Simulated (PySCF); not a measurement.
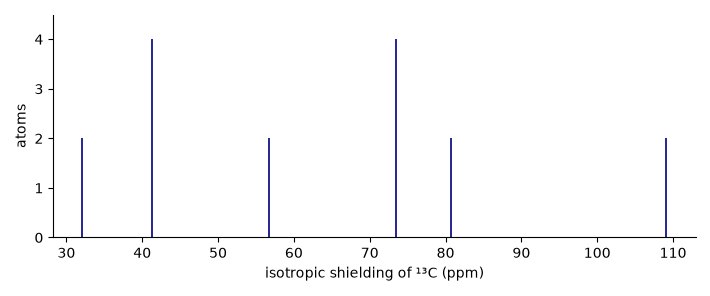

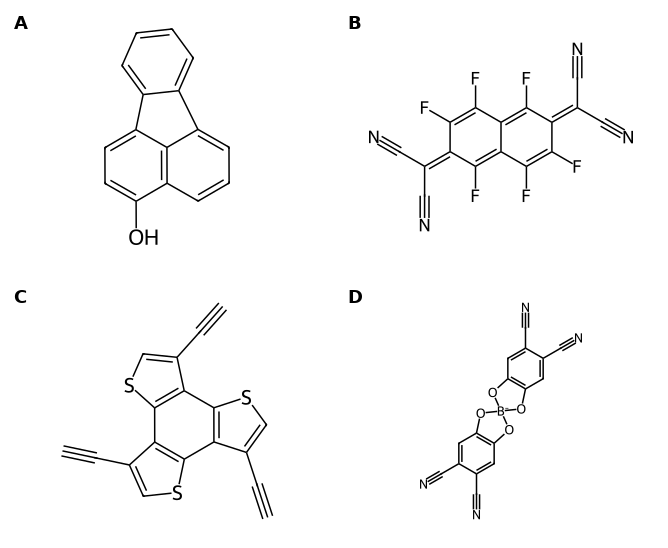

The sticks are computed shieldings of one of the molecules, for one fixed geometry (GFN2-xTB) with near-equal lines merged to their mean. Low shielding means a high chemical shift. Method: GIAO KT3/pcSseg-1 NMR shielding, non-relativistic, gas phase (PySCF 2.14.0).

**Which molecule gives this pattern?**

B, `N#CC(C#N)=c1c(F)c(F)c2c(F)c(=C(C#N)C#N)c(F)c(F)c2c1F`. Its 16 C atoms give lines at 32.1 (2 atoms), 41.3 (4 atoms), 56.7 (2 atoms), 73.5 (4 atoms), 80.7 (2 atoms), 109.1 (2 atoms) ppm.

The geometry is semi-empirical. Around B such bond lengths and angles can be off by a tenth of an ångström or more and by several degrees, and values that hang on the shape move with them.

Time and hardware: 4 timed runs behind this (KT3/pcSseg-1 NMR shielding; inputs of 26 to 29 atoms) took 41 s to 2 min of wall time each, on one thread of various AMD EPYC, Arm Neoverse and Intel Xeon processors. The hosts were shared, so the times are rough.
